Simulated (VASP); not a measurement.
# Interfaces in ZrC/BP/ZrC, part 2 of 3

Wanted: work functions of both faces and the states inside the barrier.

VASP 6.6.1; PBE; plane waves and PAW (C, Zr_sv, P, B).

So far: Set-up; Relaxing the slab.

### Step 2. Relaxing the slab (continued)

The steps of the relaxation (22 of 30):

| step | energy less that of the first step (eV) | largest force (eV/Å) |
| --- | --- | --- |
| 1 | 0.0000 | 2.0270 |
| 2 | -0.8036 | 1.6027 |
| 4 | -2.0206 | 0.7833 |
| 5 | -2.0206 | 0.7841 |
| 7 | -2.1477 | 0.5491 |
| 8 | -2.1725 | 0.2429 |
| 9 | -2.1735 | 0.2560 |
| 11 | -2.2510 | 0.3269 |
| 12 | -2.2215 | 0.7765 |
| 13 | -2.2606 | 0.4242 |
| 15 | -2.3127 | 0.3658 |
| 16 | -2.2935 | 1.0256 |
| 18 | -2.3463 | 0.2417 |
| 19 | -2.3607 | 0.5260 |
| 20 | -2.3799 | 0.3408 |
| 22 | -2.3895 | 0.1609 |
| 23 | -2.3929 | 0.0690 |
| 24 | -2.3930 | 0.0791 |
| 26 | -2.3936 | 0.0475 |
| 27 | -2.3936 | 0.0614 |
| 29 | -2.3945 | 0.0512 |
| 30 | -2.3948 | 0.0292 |

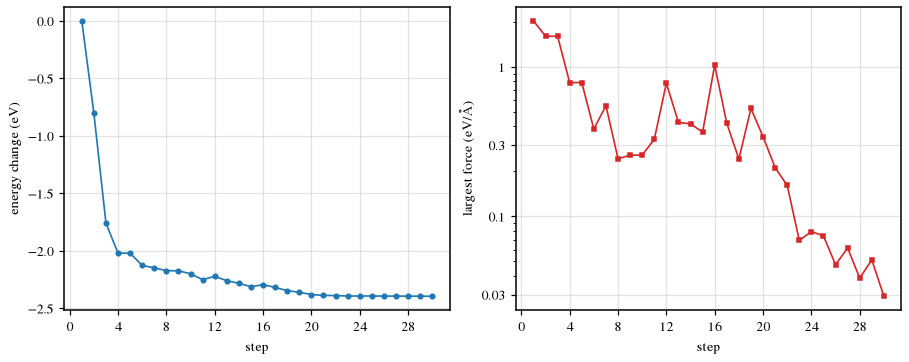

Energy and largest force along the relaxation.

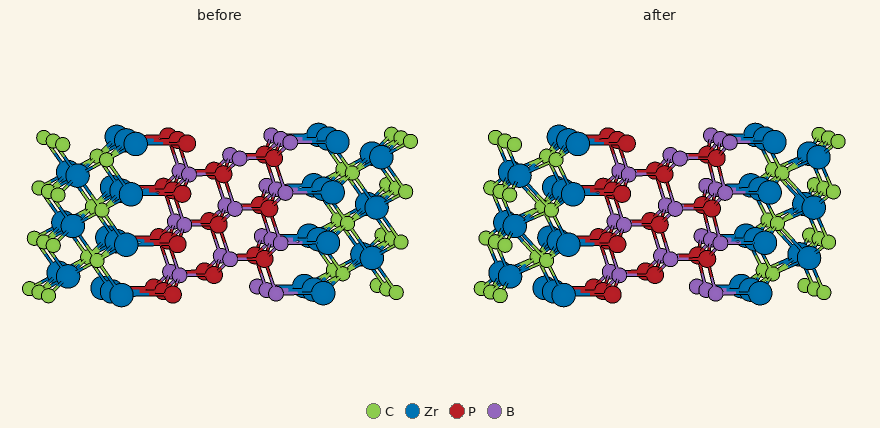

Before and after, at one scale. Bonds to atoms that aren't drawn are left out.

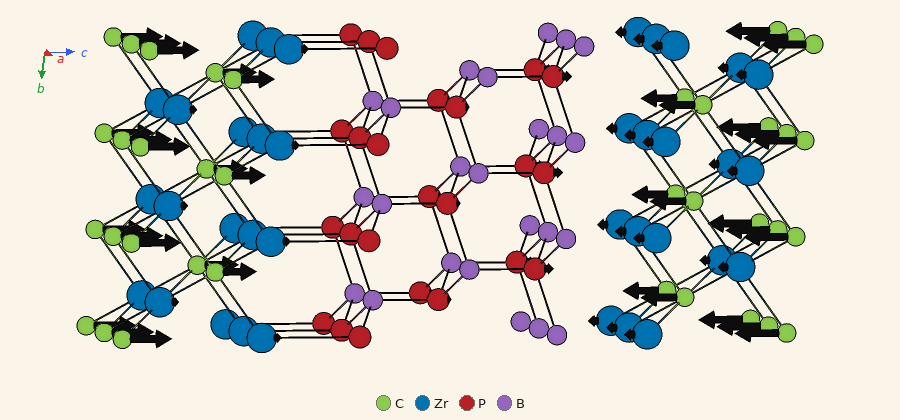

Displacements in the relaxation, exaggerated; the longest in the cell stands for 0.69 Å. Bonds to atoms that aren't drawn are left out. 2×3×1 cells are drawn. Some periodic images of atoms are drawn too.

The atoms that moved most (Å):

| atom | dx | dy | dz | length |
| --- | --- | --- | --- | --- |
| C4 | 0.000 | 0.000 | -0.692 | 0.692 |
| C1 | 0.000 | 0.000 | 0.655 | 0.655 |
| C3 | 0.000 | 0.000 | -0.567 | 0.567 |
| C2 | 0.000 | 0.000 | 0.527 | 0.527 |
| Zr7 | 0.000 | 0.000 | -0.170 | 0.170 |
| Zr8 | 0.000 | 0.000 | -0.160 | 0.160 |
| P11 | 0.000 | 0.000 | 0.151 | 0.151 |
| Zr6 | 0.000 | 0.000 | 0.119 | 0.119 |

Final coordinates:

```cif
data_structure
_symmetry_space_group_name_H-M 'P 1'
_symmetry_Int_Tables_number 1
_cell_length_a 3.3300
_cell_length_b 3.3300
_cell_length_c 35.4345
_cell_angle_alpha 90.000
_cell_angle_beta 90.000
_cell_angle_gamma 120.000
_cell_volume 340.29
loop_
_atom_site_label
_atom_site_type_symbol
_atom_site_fract_x
_atom_site_fract_y
_atom_site_fract_z
_atom_site_occupancy
C1 C 0.00000 0.00000 0.24424 1
C2 C 0.66667 0.33333 0.31739 1
C3 C 0.33333 0.66667 0.68148 1
C4 C 0.00000 0.00000 0.75471 1
Zr5 Zr 0.33333 0.66667 0.26723 1
Zr6 Zr 0.00000 0.00000 0.34426 1
Zr7 Zr 0.00000 0.00000 0.65432 1
Zr8 Zr 0.66667 0.33333 0.73134 1
P9 P 0.00000 0.00000 0.42156 1
P10 P 0.33333 0.66667 0.49589 1
P11 P 0.66667 0.33333 0.57078 1
B12 B 0.33333 0.66667 0.43944 1
B13 B 0.66667 0.33333 0.51275 1
B14 B 0.00000 0.00000 0.58411 1
```

Numbers from this step:

```yaml
electronic_cycles: 329
electrons: 88
free_energy_toten: -106.5501 eV
energy_at_zero_smearing: -106.4426 eV
fermi_energy: 1.552 eV
metallic: yes
dipole_moment: 0, 0, 0.001806 e·Å
```

The run ended after 30 ionic steps, 2.395 eV below its first step, once the forces on the free atoms met EDIFFG = -0.03.

### Step 3. Potential and states of the slab

A static run writes the electrostatic potential without exchange and correlation (LVHAR), which is flat in the vacuum and gives the level to count from. The dipole correction cancels the field that unlike faces would set up across the vacuum.

INCAR reads:

```
SYSTEM = Zr4B3P3C4
PREC = Normal
ENCUT = 400
EDIFF = 1E-06
NELM = 120
ISMEAR = -1
SIGMA = 0.1
LREAL = Auto
ALGO = Fast
GGA = PE
NBANDS = 76
LORBIT = 11
LWAVE = .FALSE.
LCHARG = .TRUE.
IDIPOL = 3
LDIPOL = .TRUE.
DIPOL = 0.5 0.5 0.501
LVHAR = .TRUE.
LVACPOTAV = .TRUE.
LELF = .TRUE.
NEDOS = 1500
```

POSCAR reads:

```
Zr4B3P3C4
1.0
    3.3300000000      0.0000000000      0.0000000000
   -1.6650000000      2.8838645946      0.0000000000
    0.0000000000      0.0000000000     35.4345095304
C Zr P B
4 4 3 3
Direct
    0.0000000000      0.0000000000      0.2442423221
    0.6666666700      0.3333333300      0.3173891738
    0.3333333300      0.6666666700      0.6814764092
    0.0000000000      0.0000000000      0.7547115175
    0.3333333300      0.6666666700      0.2672271869
    0.0000000000      0.0000000000      0.3442564358
    0.0000000000      0.0000000000      0.6543161878
    0.6666666700      0.3333333300      0.7313394889
    0.0000000000      0.0000000000      0.4215552284
    0.3333333300      0.6666666700      0.4958910164
    0.6666666700      0.3333333300      0.5707789406
    0.3333333300      0.6666666700      0.4394366860
    0.6666666700      0.3333333300      0.5127450326
    0.0000000000      0.0000000000      0.5841069168
```

KPOINTS reads:

```
Automatic mesh
0
Gamma
9 9 1
0 0 0
```

PAW data sets: C, Zr_sv, P and B (PBE family, release 64).

Started as:

```sh
$ mpirun -np 4 vasp_std
```

Log:

```text
[banner, memory and clock lines left out]
running    4 mpi-ranks, on    1 nodes
 distrk:  each k-point on    4 cores,    1 groups
 distr:  one band on    1 cores,    4 groups

 POSCAR found type information on POSCAR C ZrP B
 POSCAR found :  4 types and      14 ions
 LDA part: xc-table for (Slater+PW92), standard interpolation
 POSCAR, INCAR and KPOINTS ok, starting setup
 FFT: planning ... GRIDC
 FFT: planning ... GRID_SOFT
 FFT: planning ... GRID
 WAVECAR not read
 entering main loop
       N       E                     dE             d eps       ncg     rms          rms(c)
DAV:   1     0.573979397705E+03    0.57398E+03   -0.36501E+04  1984   0.851E+02
DAV:   2    -0.610333786673E+02   -0.63501E+03   -0.60258E+03  2180   0.268E+02
DAV:   3    -0.118941160885E+03   -0.57908E+02   -0.56885E+02  2576   0.633E+01
DAV:   4    -0.125494067755E+03   -0.65529E+01   -0.65175E+01  3136   0.177E+01
DAV:   5    -0.125830017092E+03   -0.33595E+00   -0.33589E+00  2560   0.321E+00    0.487E+01
RMM:   6    -0.167891352908E+03   -0.42061E+02   -0.38853E+01  2387   0.131E+01    0.316E+01
RMM:   7    -0.446712702742E+03   -0.27882E+03   -0.20342E+02  2930   0.215E+01    0.569E+01
RMM:   8    -0.595310752987E+03   -0.14860E+03   -0.15278E+02  3108   0.224E+01    0.614E+01
RMM:   9    -0.128585934091E+03    0.46672E+03   -0.13190E+01  2356   0.864E+00    0.235E+01
RMM:  10    -0.113293058773E+03    0.15293E+02   -0.64555E+00  2426   0.600E+00    0.130E+01
RMM:  11    -0.113328234643E+03   -0.35176E-01   -0.23769E+00  2675   0.345E+00    0.119E+01
RMM:  12    -0.109048955134E+03    0.42793E+01   -0.99746E-01  2891   0.220E+00    0.843E+00
RMM:  13    -0.107595293343E+03    0.14537E+01   -0.13766E+00  3001   0.221E+00    0.521E+00
RMM:  14    -0.106818262259E+03    0.77703E+00   -0.41116E-01  3222   0.122E+00    0.352E+00
RMM:  15    -0.107030621940E+03   -0.21236E+00   -0.17655E-01  3098   0.881E-01    0.422E+00
RMM:  16    -0.107131805113E+03   -0.10118E+00   -0.22226E-01  2948   0.121E+00    0.442E+00
RMM:  17    -0.106622280113E+03    0.50952E+00   -0.93321E-02  2967   0.709E-01    0.160E+00
RMM:  18    -0.106560035847E+03    0.62244E-01   -0.27693E-02  3169   0.419E-01    0.452E-01
RMM:  19    -0.106557165791E+03    0.28701E-02   -0.12449E-02  3254   0.252E-01    0.426E-01
RMM:  20    -0.106552742666E+03    0.44231E-02   -0.56158E-03  3253   0.171E-01    0.380E-01
RMM:  21    -0.106550490171E+03    0.22525E-02   -0.34500E-03  3286   0.130E-01    0.277E-01
RMM:  22    -0.106548767806E+03    0.17224E-02   -0.13858E-03  3361   0.837E-02    0.758E-02
RMM:  23    -0.106548655279E+03    0.11253E-03   -0.84625E-04  3343   0.643E-02    0.512E-02
RMM:  24    -0.106548928165E+03   -0.27289E-03   -0.41715E-04  3362   0.458E-02    0.288E-02
RMM:  25    -0.106549291358E+03   -0.36319E-03   -0.21436E-04  3382   0.315E-02    0.260E-02
RMM:  26    -0.106549637913E+03   -0.34655E-03   -0.12434E-04  3278   0.234E-02    0.275E-02
WARNING in EDDRMM: call to ZHEGV failed, returncode =   8  4      6
RMM:  27    -0.106549760355E+03   -0.12244E-03   -0.66999E-05  3218   0.167E-02    0.182E-02
WARNING in EDDRMM: call to ZHEGV failed, returncode =   6  3      9
RMM:  28    -0.106549844643E+03   -0.84288E-04   -0.29297E-05  3038   0.116E-02    0.273E-02
RMM:  29    -0.106549944418E+03   -0.99775E-04   -0.25263E-05  3116   0.109E-02    0.829E-03
WARNING in EDDRMM: call to ZHEGV failed, returncode =   6  3     15
RMM:  30    -0.106549997617E+03   -0.53199E-04   -0.14719E-05  2995   0.812E-03    0.494E-03
RMM:  31    -0.106550031541E+03   -0.33924E-04   -0.78301E-06  2636   0.579E-03    0.687E-03
RMM:  32    -0.106550055637E+03   -0.24096E-04   -0.50553E-06  2404   0.465E-03    0.569E-03
WARNING in EDDRMM: call to ZHEGV failed, returncode =   6  3     13
RMM:  33    -0.106550064004E+03   -0.83668E-05   -0.27733E-06  2052   0.358E-03    0.202E-03
RMM:  34    -0.106550069100E+03   -0.50964E-05   -0.19445E-06  1874   0.290E-03    0.190E-03
RMM:  35    -0.106550069778E+03   -0.67793E-06   -0.11288E-06  1554   0.226E-03
|                                                                             |
|           W    W    AA    RRRRR   N    N  II  N    N   GGGG   !!!           |
|           W    W   A  A   R    R  NN   N  II  NN   N  G    G  !!!           |
|           W    W  A    A  R    R  N N  N  II  N N  N  G       !!!           |
|           W WW W  AAAAAA  RRRRR   N  N N  II  N  N N  G  GGG   !            |
|           WW  WW  A    A  R   R   N   NN  II  N   NN  G    G                |
|           W    W  A    A  R    R  N    N  II  N    N   GGGG   !!!           |
|                                                                             |
|     Did not find any points to average over, which means that no vacuum     |
|     field-free region was found. Please increase the size of  your cell     |
|     in the dimension of the dipole correction to obtain accurate            |
|     workfunction values.                                                    |
|                                                                             |

   1 F= -.10655007E+03 E0= -.10644265E+03  d E =-.214842E+00
```

Run time: 2 min. Hardware: 4 MPI ranks of AMD EPYC 7R43, shared host; peak memory 0.54 GiB.

OUTCAR, selected parts (step 3):

```text
The static configuration has the point symmetry C_3v.

 Found     12 irreducible k-points:

   k-points           NKPTS =     12   k-points in BZ     NKDIM =     12   number of bands    NBANDS=     76

   NELECT =      88.0000    total number of electrons

 dipolmoment           0.000000      0.000000      0.001858 electrons x Angstroem

 E-fermi :   1.5527

 k-point     1 :       0.0000    0.0000    0.0000
  band No.  band energies     occupation
    ...
     40       0.1509      2.00000
     41       0.2835      1.99999
     42       0.2836      1.99999
     43       0.9414      1.99558
     44       0.9414      1.99558
     45       2.0805      0.01015
     46       3.7095      0.00000
     47       3.7095      0.00000
     48       3.8972      0.00000
     49       3.8972      0.00000
    ...

 k-point     2 :       0.1111   -0.0000    0.0000
  band No.  band energies     occupation
    ...
     40       0.2399      2.00000
     41       0.3339      1.99999
     42       0.3453      1.99999
     43       0.4277      1.99997
     44       0.7015      1.99960
     45       2.0093      0.02057
     46       3.3150      0.00000
     47       3.5200      0.00000
     48       3.6284      0.00000
     49       3.8271      0.00000
    ...

  Total        6.1198155      6.1198155     -0.9422633      0.0000000      0.0000000      0.0000000
  in kB       28.8139891     28.8139891     -4.4364677      0.0000000      0.0000000      0.0000000
  external PRESSURE =      17.7305035 kB  Pullay stress =       0.0000000 kB

 POSITION                                       TOTAL-FORCE (eV/Angst)
 -----------------------------------------------------------------------------------
      0.00000      0.00000      8.65461         0.000000     -0.000000     -0.001784
      1.66500      0.96129     11.24653        -0.000000      0.000000      0.029779
     -0.00000      1.92258     24.14778         0.000000     -0.000000     -0.007320
      0.00000      0.00000     26.74283        -0.000000     -0.000000     -0.003991
     -0.00000      1.92258      9.46906        -0.000000      0.000000     -0.012048
      0.00000      0.00000     12.19856         0.000000     -0.000000      0.019118
      0.00000      0.00000     23.18537         0.000000     -0.000000     -0.003393
      1.66500      0.96129     25.91466        -0.000000      0.000000      0.011460
      0.00000      0.00000     14.93760         0.000000     -0.000000     -0.014702
     -0.00000      1.92258     17.57165         0.000000     -0.000000      0.024176
      1.66500      0.96129     20.22527        -0.000000     -0.000000     -0.008653
     -0.00000      1.92258     15.57122         0.000000     -0.000000     -0.015016
      1.66500      0.96129     18.16887        -0.000000     -0.000000     -0.015613
      0.00000      0.00000     20.69754         0.000000     -0.000000     -0.002014
 -----------------------------------------------------------------------------------
    total drift:                               -0.000011     -0.000009      0.014362

  FREE ENERGIE OF THE ION-ELECTRON SYSTEM (eV)
  ---------------------------------------------------
  free  energy   TOTEN  =      -106.5500697781 eV

  energy  without entropy=     -106.3352280484  energy(sigma->0) =     -106.44264891

 vacuum level on the upper side and lower side of the slab         7.738         7.705

 total charge
# of ion       s       p       d       tot
------------------------------------------
    1        0.958   1.436   0.000   2.393
    2        0.901   1.506   0.000   2.407
    3        0.900   1.508   0.000   2.408
    4        0.958   1.429   0.000   2.387
    5        2.189   6.026   1.841  10.056
    6        2.214   6.007   1.796  10.017
    7        2.216   6.006   1.807  10.029
    8        2.189   6.024   1.830  10.042
    9        1.004   1.527   0.000   2.531
   10        0.999   1.522   0.000   2.521
   11        0.991   1.498   0.000   2.489
   12        0.657   1.150   0.000   1.808
   13        0.665   1.148   0.000   1.813
   14        0.666   1.194   0.000   1.860
--------------------------------------------------
tot         17.508  37.980   7.274  62.762

[... 6 parts as in an earlier step ...]

[... 6 further parts left out ...]
```

Numbers from this step:

| Property | Result |
| --- | --- |
| electronic cycles | 35 |
| Fermi energy | 1.553 eV |
| DOS at the Fermi level | 6.670 states/eV/cell |
| dipole moment | 0, 0, 0.001858 e·Å |
| vacuum levels | 7.738, 7.705 eV |
| work functions of the upper and lower face | 6.185, 6.152 eV |

The density of states has structure finer than the step of the table below, so its rows give means over 2 eV, whole bins alone (the curve runs from -12.0 to 7.99 eV). Peaks (eV: height): total -2.0: 11.6, 4.1: 12.1, 5.5: 10.6, 7.1: 10.3; C s -9.4: 2.35, -8.0: 2.47; C p -3.6: 1.19, -2.0: 2.52, -0.5: 2.10, 7.1: 0.795; Zr d -2.0: 2.74, -0.5: 2.48, 4.1: 5.74, 7.1: 3.12; P s -11.6: 1.17, -11.1: 0.948, -10.4: 0.829, 3.5: 0.245.

Table of density of states by energy, zero at the Fermi level; means over each step; 7 of 8 lines; values in states/eV/cell:

| energy (eV) | total | C s | C p | Zr d | P s | P p | B s |
| --- | --- | --- | --- | --- | --- | --- | --- |
| -10 | 2.67 | 0.813 | 0.00312 | 0.161 | 0.355 | 0.00878 | 0.0335 |
| -8 | 3.64 | 0.940 | 0.0147 | 0.215 | 0.0741 | 0.287 | 0.365 |
| -6 | 1.54 | 0.00133 | 0.00150 | 0.0103 | 0.0891 | 0.324 | 0.158 |
| -4 | 5.80 | 0.0347 | 0.522 | 0.591 | 0.0714 | 0.834 | 0.111 |
| -2 | 8.47 | 0.0144 | 1.54 | 1.77 | 0.0284 | 0.697 | 0.0365 |
| 0 | 5.55 | 0.0258 | 1.16 | 1.31 | 0.0113 | 0.128 | 0.0283 |
| 2 | 4.52 | 0.00767 | 0.356 | 1.74 | 0.0586 | 0.0893 | 0.0678 |
| 4 | 8.62 | 0.0431 | 0.473 | 3.49 | 0.177 | 0.342 | 0.174 |
| 6 | 8.81 | 0.0782 | 0.535 | 2.84 | 0.131 | 0.564 | 0.185 |

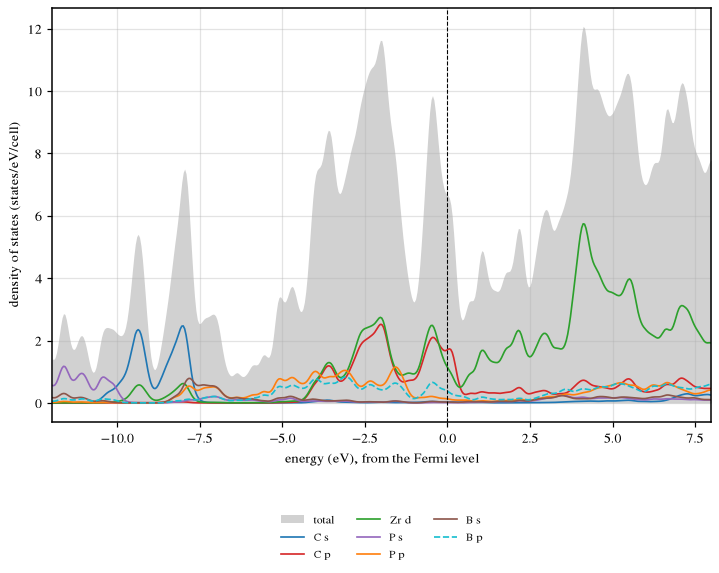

Density of states against energy.

(Continued in part 3 of 3.)

[Lines on the potential files, build, host, timing and source positions are cut from VASP's logs without a mark.]

[Logs are printed without paths, hosts, clocks, repeated set-up lines and the standing remarks that a program may print on its own settings, such as how far it seeks lower states.]

[Hosts, paths, dates, database ids (printed as entryN), source tags and the programs' standing remarks are cut or masked in the printed files.]

[Runs that stopped without an error message from VASP are left out.]

[In band tables of VASP the shares of atoms and orbitals are scaled to a sum of 1 inside the atoms' spheres.]
